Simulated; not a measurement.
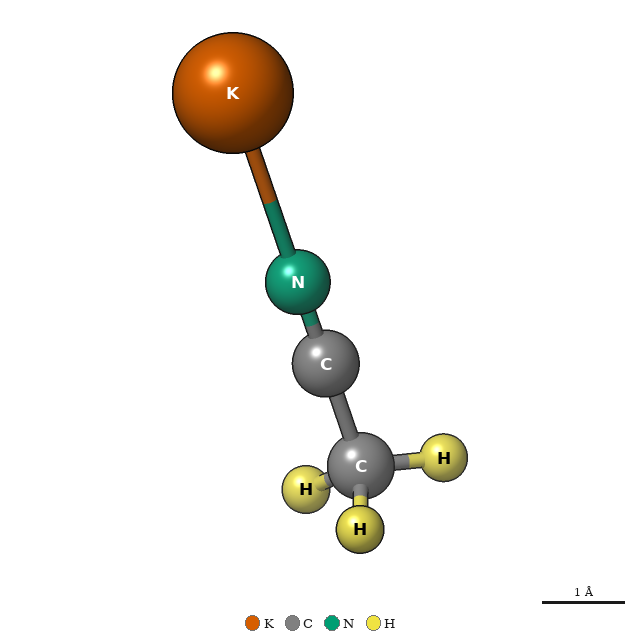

Every bond is drawn as one stick, whatever its order.

The species has charge +1 and is a spin singlet.

Identify the structure.

The species is C₂H₃KN⁺. Coordination: 1 C tetrahedral; 1 C linear; 1 N linear.

The parts below concern this one geometry. Atoms keep their numbers from picture to picture. The geometry was computed by an optimisation with PBE0-D4/def2-TZVP.

**Electronic properties**

Method: RKS PBE0-D4/def2-TZVPPD.

**Give the LUMO energy (Kohn–Sham orbital) at this level.**

−4.44 eV.

**Estimate the HOMO energy (Kohn–Sham orbital).**

−13.64 eV.

**Estimate the dispersion correction.**

−7.3 kJ/mol.

**Thermal motion**

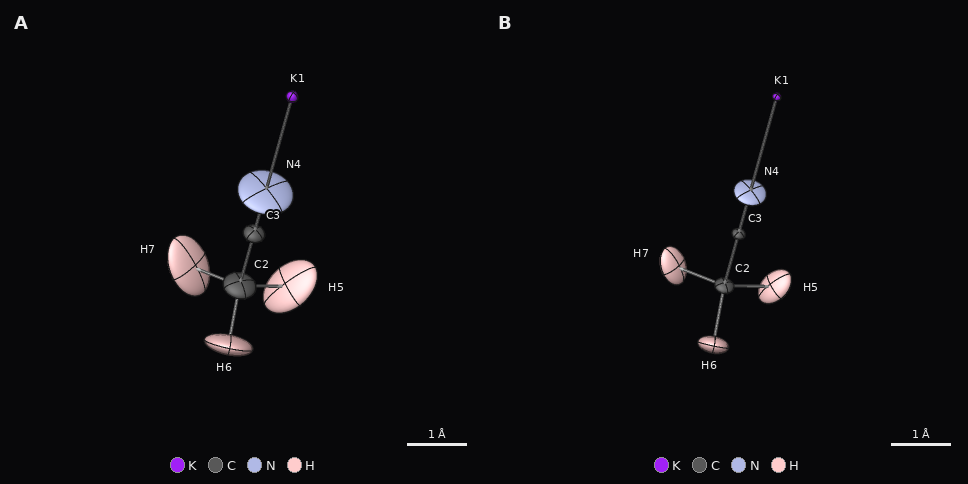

Displacement ellipsoids at the 50 % level, from the internal vibrations of the free molecule (harmonic, no overall translation or rotation; no half-axis is drawn under 0.075 Å). Vibrations computed with RKS PBE0-D4/def2-TZVP. One panel is for 200 K, the other for 600 K.

**Which panel is for 600 K?**

A.

**How much does the mean-square displacement of N4 grow, and why?**

U_eq goes from 0.0232 to 0.0670 Å², a factor of 2.9. Modes below kT (417 cm⁻¹ at 600 K) grow about in proportion to T, and the lowest lies at 78 cm⁻¹; the mean-square amplitude of a mode is its zero-point value times coth(ħω/2kT), which comes close to 1 only above about 3kT.

**Charges**

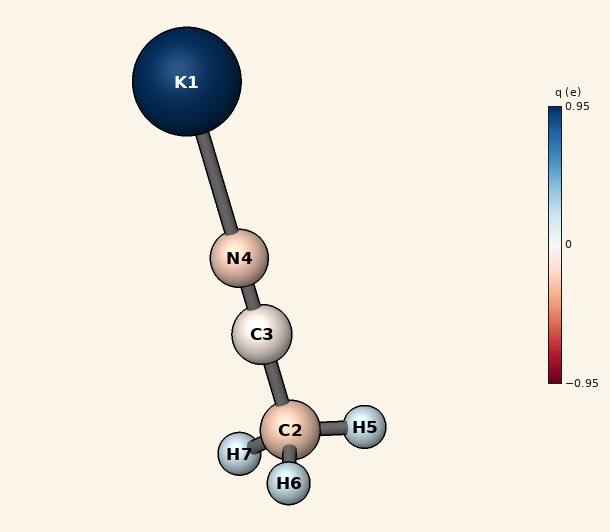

Atoms are coloured by their Mulliken charges. Properties computed with RKS PBE0-D4/def2-TZVP.

**Which atom carries the highest charge (most positive or least negative)?**

K1 (0.95 e).

**And the lowest?**

C2 (−0.24 e).

Give the Mulliken charges atom by atom.

```tsv
atom	value (e)
K1	0.95
C2	−0.24
C3	−0.08
N4	−0.22
H5	0.19
H6	0.19
H7	0.19
```

Mulliken values depend strongly on the basis set and can even reverse the polarity of a bond.

Wall-clock times with 7 atoms in the input: PBE0-D4/def2-TZVPPD, 2.8 s; PBE0-D4/def2-TZVP relaxation, 15 s; PBE0-D4/def2-TZVP vibrational analysis, 67 s. They ran on 2 threads of Arm Neoverse V2. Launch command: `dft run in.yaml --threads 2 --pin off --events-out ev --progress --plain --max-ram 5222MiB`. Each time covers all that its run computed. The hosts were shared with other jobs. The program was a development build.
